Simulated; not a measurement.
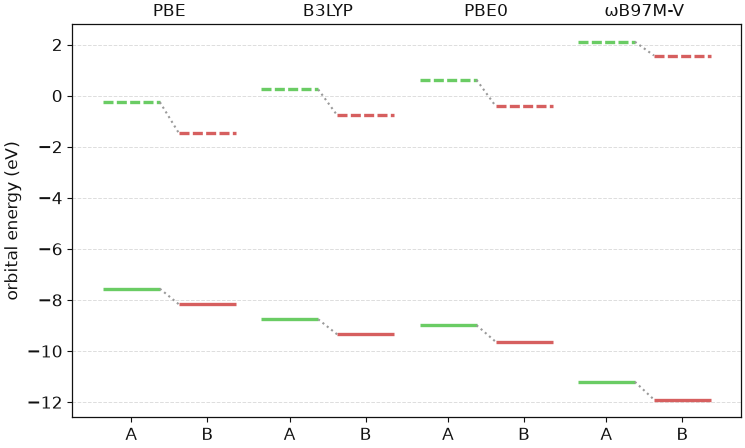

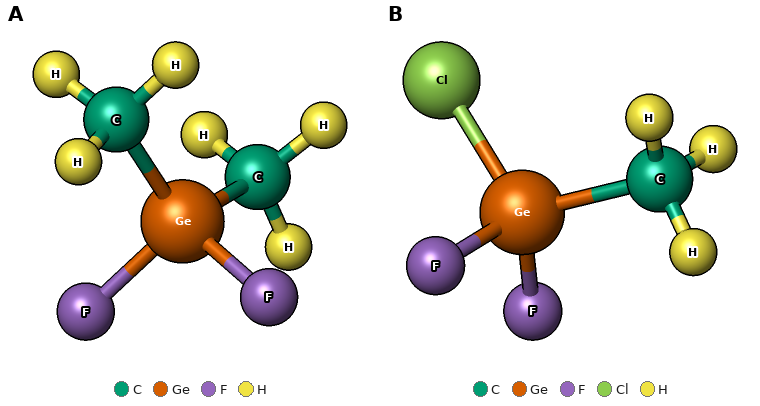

One change: A, C₂H₆F₂Ge (SMILES [CH3][Ge]([CH3])([F])[F]), becomes B, CH₃ClF₂Ge (SMILES [CH3][Ge]([F])([F])[Cl]). CH₃ on Ge is replaced by Cl. HOMO (solid) and LUMO (dashed) computed in def2-TZVPP at PBE0-D4/def2-TZVP geometries, both minima by their frequencies, gas phase. Empty levels above zero depend strongly on the basis.

What does the change do to HOMO and LUMO?

PBE: the HOMO falls by 0.61 eV, the LUMO falls by 1.21 eV, and the separation goes from 7.31 to 6.70 eV. B3LYP: the HOMO falls by 0.59 eV, the LUMO falls by 1.01 eV, and the separation goes from 9.00 to 8.58 eV. PBE0: the HOMO falls by 0.64 eV, the LUMO falls by 1.02 eV, and the separation goes from 9.60 to 9.23 eV. ωB97M-V: the HOMO falls by 0.69 eV, the LUMO falls by 0.54 eV, and the separation goes from 13.31 to 13.47 eV.

Do the functionals agree on the effect?

They agree on the direction for both levels; the HOMO shift lies between −0.69 and −0.59 eV and the LUMO shift between −1.21 and −0.54 eV, while the separations themselves differ by up to 6.8 eV between functionals.
